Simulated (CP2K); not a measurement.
# CH4AlFSSi (SMILES F[SiH]1[CH2][AlH][S]1): a chain of runs

We compute a geometry optimisation (GFN2-xTB), then vibrational wavenumbers of CH4AlFSSi. 

The calculation is run with CP2K 2026.2.

4 further runs of the same task are left out: 4 set aside as unsound or not needed.

## 1. The molecule

The species is CH4AlFSSi (9 atoms), meant as a singlet with charge 0. SMILES: `F[SiH]1[CH2][AlH][S]1`. All atoms were displaced at random from a relaxed shape. The run starts from this shape.

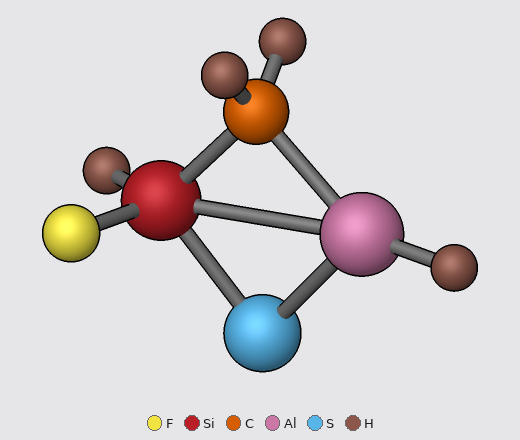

Viewed from a chosen angle; fluorine yellow, silicon red, carbon orange, aluminium pink, sulfur blue, hydrogen brown.

## 2. A geometry optimisation at GFN2-xTB (run 1)

Contents of molecule.xyz:

```xyz
9

F     -0.496660     0.590715     2.135255
Si     0.017344     1.062982     0.645747
C      0.856339    -0.554944    -0.011081
Al    -0.772533    -0.922615    -1.180338
S     -1.664635     1.104580    -0.639806
H      0.619029     2.258955     0.822117
H      1.190449    -1.246704     0.703569
H      1.808294    -0.278740    -0.570411
H     -1.402839    -2.036814    -1.911652
```

Contents of molecule.inp:

```
&GLOBAL
  PROJECT_NAME molecule
  RUN_TYPE GEO_OPT
  PRINT_LEVEL LOW
&END
&FORCE_EVAL
  METHOD Quickstep
  &DFT
    ! Quickstep
    &QS
      METHOD XTB
      EPS_DEFAULT 1.0E-10
      &XTB
        GFN_TYPE TBLITE
        &TBLITE
          METHOD GFN2
        &END
        CHECK_ATOMIC_CHARGES F
      &END
    &END
    &POISSON
      PERIODIC NONE
      POISSON_SOLVER ANALYTIC
    &END
    ! SCF settings
    &SCF
      SCF_GUESS ATOMIC
      EPS_SCF 1.0E-07
      MAX_SCF 150
      ADDED_MOS 8
      &DIAGONALIZATION
        ALGORITHM STANDARD
      &END
      &MIXING
        METHOD DIRECT_P_MIXING
        ALPHA 0.4
      &END
      &SMEAR ON
        METHOD FERMI_DIRAC
        ELECTRONIC_TEMPERATURE [K] 300
      &END
    &END
    ! extra output
    &PRINT
      &MOMENTS
        PERIODIC F
        REFERENCE COM
        MAX_MOMENT 1
      &END
      &MULLIKEN OFF
      &END
      &HIRSHFELD OFF
      &END
    &END
  &END
  &SUBSYS
    &CELL
      ABC 11.5 12.3 12
      PERIODIC NONE
    &END
    &TOPOLOGY
      COORD_FILE_NAME molecule.xyz
      COORD_FILE_FORMAT XYZ
      &CENTER_COORDINATES
      &END
    &END
  &END
&END
&MOTION
  &GEO_OPT
    OPTIMIZER LBFGS
    MAX_ITER 100
    MAX_FORCE 1.0E-04
    RMS_FORCE 6.7E-05
  &END
  ! extra output
  &PRINT
    &TRAJECTORY
      &EACH
        GEO_OPT 1
      &END
    &END
    &FORCES ON
      &EACH
        GEO_OPT 1
      &END
    &END
    &RESTART OFF
    &END
    &RESTART_HISTORY OFF
    &END
  &END
&END
```

Run with:

```console
$ OMP_NUM_THREADS=1 cp2k.psmp -i molecule.inp -o molecule.out
```

Standard output:

```text
CP2K| version string:                                       CP2K version 2026.2
[...]
 GLOBAL| Method name                                                        CP2K
[...]
 GLOBAL| Run type                                                        GEO_OPT
[...]
                             - Atoms:                                          9
[...]
                             - Spherical basis functions:                     39
[...]
 Number of electrons:                                                         28
[...]
  *** SCF run converged in    23 steps ***
[...]
 ENERGY| Total FORCE_EVAL ( QS ) energy [hartree]            -15.035322752047071
[...]
 OPT| Step number                                                              1
[...]
 OPT| Total energy [hartree]                                      -15.0447116329
[...]
 OPT| Step number                                                             20
[...]
 OPT| Total energy [hartree]                                      -15.0467610220
[...]
 OPT| Step number                                                             21
[...]
 OPT| Total energy [hartree]                                      -15.0467613217
[...]
 ***                    GEOMETRY OPTIMIZATION COMPLETED                      ***
[...]
  *** SCF run converged in     4 steps ***
[...]
  Fermi energy:                                                -0.28201710529029
[...]
 TB_DIPOLE| Moment [Debye]          3.04622599      -0.45388968      -0.39041365
 TB_DIPOLE| Derivative [a.u.]       0.00000000       0.00000000       0.00000000
 ENERGY| Total FORCE_EVAL ( QS ) energy [hartree]            -15.046761321683167
[...]
```

It took 1.8 s on 1 thread of Arm Neoverse N1, shared host; peak memory 0.14 GiB.

Step by step:

```csv
step,energy from the first frame kept (eV),largest force (eV/Å)
1,0.0000,1.1112
2,-0.0313,0.4401
3,-0.0460,0.2155
4,-0.0505,0.1806
5,-0.0527,0.2181
6,-0.0541,0.0767
7,-0.0546,0.0509
8,-0.0551,0.0565
9,-0.0552,0.0404
10,-0.0552,0.0309
11,-0.0554,0.0429
12,-0.0555,0.0224
13,-0.0555,0.0186
14,-0.0556,0.0124
15,-0.0557,0.0360
16,-0.0557,0.0112
17,-0.0557,0.0095
18,-0.0557,0.0122
19,-0.0557,0.0242
20,-0.0558,0.0076
21,-0.0558,0.0066
22,-0.0558,0.0066
```

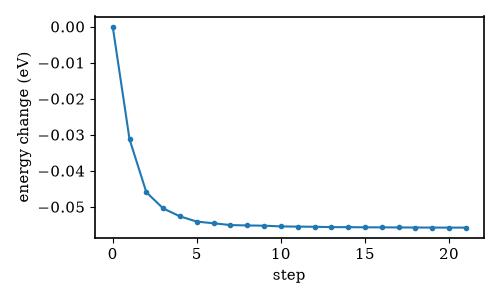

Energy along the run.

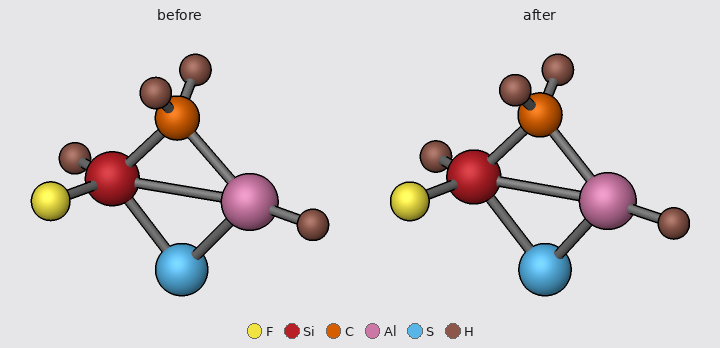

Before and after, at one scale.

After the run. Bond lengths: F1–Si2 1.614 Å, Si2–C3 1.915 Å, C3–Al4 2.014 Å, Si2–S5 2.179 Å, Al4–S5 2.214 Å, Si2–H6 1.449 Å, C3–H7 1.092 Å, C3–H8 1.095 Å, Al4–H9 1.525 Å. Some angles: F1–Si2–C3 108.6°, F1–Si2–S5 109.1°, C3–Si2–S5 99.7°, Si2–C3–Al4 87.0°, C3–Al4–S5 95.6°, Si2–S5–Al4 76.0°, F1–Si2–H6 104.4°, C3–Si2–H6 124.3°, S5–Si2–H6 110.3°, Si2–C3–H7 112.5°.

## 3. The harmonic vibrations at GFN2-xTB (run 2)

Contents of molecule.xyz:

```xyz
9

F      5.160219     6.664322     8.046278
Si     5.688751     7.015309     6.561794
C      6.565628     5.470567     5.846232
Al     4.908604     5.174352     4.740185
S      3.986158     7.131828     5.207517
H      6.309515     8.316829     6.699971
H      6.895412     4.779293     6.624290
H      7.462862     5.759085     5.289696
H      4.281173     4.016195     3.971222
```

Contents of calc.py:

```python
import numpy as np
from ase.io import read
from ase.calculators.cp2k import CP2K
from ase.vibrations import Vibrations
from ase.thermochemistry import IdealGasThermo

atoms = read("molecule.xyz")
atoms.set_cell([11.5, 12.3, 12.1])
atoms.center()
inp = """
&FORCE_EVAL
    METHOD QS
    &DFT
        CHARGE 0
        MULTIPLICITY 1
        # Quickstep
        &QS
            METHOD XTB
            EPS_DEFAULT 1.0E-10
            &XTB
                GFN_TYPE TBLITE
                &TBLITE
                    METHOD GFN2
                &END TBLITE
                CHECK_ATOMIC_CHARGES F
            &END XTB
        &END QS
        # cluster boundary conditions
        &POISSON
            PERIODIC NONE
            POISSON_SOLVER ANALYTIC
        &END POISSON
        # self-consistent field
        &SCF
            SCF_GUESS ATOMIC
            EPS_SCF 1.0E-08
            MAX_SCF 150
            ADDED_MOS 8
            &DIAGONALIZATION
                ALGORITHM STANDARD
            &END DIAGONALIZATION
            &MIXING
                METHOD DIRECT_P_MIXING
                ALPHA 0.4
            &END MIXING
            &SMEAR ON
                METHOD FERMI_DIRAC
                ELECTRONIC_TEMPERATURE [K] 300
            &END SMEAR
        &END SCF
        # extra output
        &PRINT
            &MOMENTS
                PERIODIC F
                REFERENCE COM
                MAX_MOMENT 1
            &END MOMENTS
            &MULLIKEN OFF
            &END MULLIKEN
            &HIRSHFELD OFF
            &END HIRSHFELD
        &END PRINT
    &END DFT
    # atoms, cell and kinds
    &SUBSYS
    &END SUBSYS
&END FORCE_EVAL
"""
calc = CP2K(command="cp2k.psmp -s", label="molecule", inp=inp, basis_set=None, basis_set_file=None, potential_file=None, pseudo_potential=None, xc=None, cutoff=None, max_scf=None, charge=None, uks=False,
            force_eval_method=None, print_level="LOW", poisson_solver=None, stress_tensor=False)
atoms.calc = calc
energy = atoms.get_potential_energy()
print(f"energy {energy:.6f} eV")
vib = Vibrations(atoms, delta=0.01)
vib.run()
vib.summary()
modes = vib.get_energies()[-21:]
thermo = IdealGasThermo(vib_energies=modes, potentialenergy=energy, atoms=atoms, geometry="nonlinear", symmetrynumber=1, spin=0, ignore_imag_modes=True)
thermo.get_gibbs_energy(temperature=298.15, pressure=101325.0)
```

Run with:

```console
$ OMP_NUM_THREADS=1 python calc.py
```

Standard output:

```text
energy -409.443198 eV
---------------------
  #    meV     cm^-1
---------------------
  0    0.5i      4.0i
  1    0.0i      0.1i
  2    0.0i      0.0i
  3    0.0       0.0
  4    0.3       2.6
  5    0.6       5.2
  6    7.9      63.6
  7   21.4     172.6
  8   24.0     193.6
  9   35.8     288.4
 10   43.2     348.3
 11   44.0     355.2
 12   55.9     450.9
 13   61.2     493.6
 14   62.9     507.1
 15   69.2     557.7
 16   73.6     594.0
 17   80.1     645.8
 18   91.0     734.1
 19   99.4     801.4
 20  107.2     864.7
 21  120.0     967.8
 22  173.8    1401.9
 23  235.2    1896.7
 24  294.5    2375.0
 25  361.9    2918.6
 26  366.0    2951.7
---------------------
Zero-point energy: 1.214 eV
Enthalpy components at T = 298.15 K:
===============================
Enthalpy components at T = 298.15 K:
===============================
E_pot               -409.443 eV
E_ZPE                  1.214 eV
Cv_trans (0->T)        0.039 eV
Cv_rot (0->T)          0.039 eV
Cv_vib (0->T)          0.126 eV
-------------------------------
U                   -408.026 eV
===============================
(C_v -> C_p)           0.026 eV
-------------------------------
H                   -408.001 eV
===============================

Entropy components at T = 298.15 K and P = 101325.0 Pa:
=================================================
{"":15s}{"S":13s}     {"T*S:13s}
S_trans (1 bar)    0.0017494 eV/K        0.522 eV
S_rot              0.0011965 eV/K        0.357 eV
S_elec             0.0000000 eV/K        0.000 eV
S_vib              0.0007362 eV/K        0.220 eV
S (1 bar -> P)    -0.0000011 eV/K       -0.000 eV
-------------------------------------------------
S                  0.0036810 eV/K        1.097 eV
=================================================

Free energy components at T = 298.15 K and P = 101325.0 Pa:
=======================
    H       -408.001 eV
 -T*S         -1.097 eV
-----------------------
    G       -409.098 eV
=======================
```

molecule.out (excerpt; [...] marks lines left out):

```text
CP2K| version string:                                       CP2K version 2026.2
[...]
 GLOBAL| Method name                                                        CP2K
[...]
 GLOBAL| Run type                                                   ENERGY_FORCE
[...]
 *** WARNING in qs_kind_types.F:2330 :: Information provided in the input ***
[... 105 lines left out ...]
  Electronic entropic energy:                                  -0.00000000000000
[...]
  Fermi energy:                                                -0.28195800332698
[...]
 TB_DIPOLE| Moment [Debye]          3.04900696      -0.45383670      -0.43939265
 TB_DIPOLE| Derivative [a.u.]       0.00000000       0.00000000       0.00000000
 ENERGY| Total FORCE_EVAL ( QS ) energy [hartree]            -15.046719188089247
[...]
 Number of electrons:                                                         28
[...]
```

It took 5.1 s on 1 thread of Arm Neoverse N1, shared host; peak memory 0.14 GiB.

## 4. Results

```
                                                                  quantity             value
                                  run 1, GFN2-xTB: total energy at the end      -15.04676 Eh
                run 1, GFN2-xTB: dipole moment (from atomic charges alone)            3.10 D
                               run 2, GFN2-xTB: lowest harmonic wavenumber           64 cm⁻¹
                              run 2, GFN2-xTB: highest harmonic wavenumber         2952 cm⁻¹
                                        run 2, GFN2-xTB: zero-point energy      117.1 kJ/mol
run 2, GFN2-xTB: ideal-gas entropy at 298.15 K (symmetry number 1 as used)  84.9 cal/(mol K)
```

What this shows: The dipole (run 1, GFN2-xTB) comes from point charges on the atoms alone, without atomic dipoles, so it is partial. The optimisation (run 1, GFN2-xTB) took 21 steps and changed the energy by -0.311 eV. All 21 modes (run 2, GFN2-xTB) are real, so the shape is a minimum at this level.
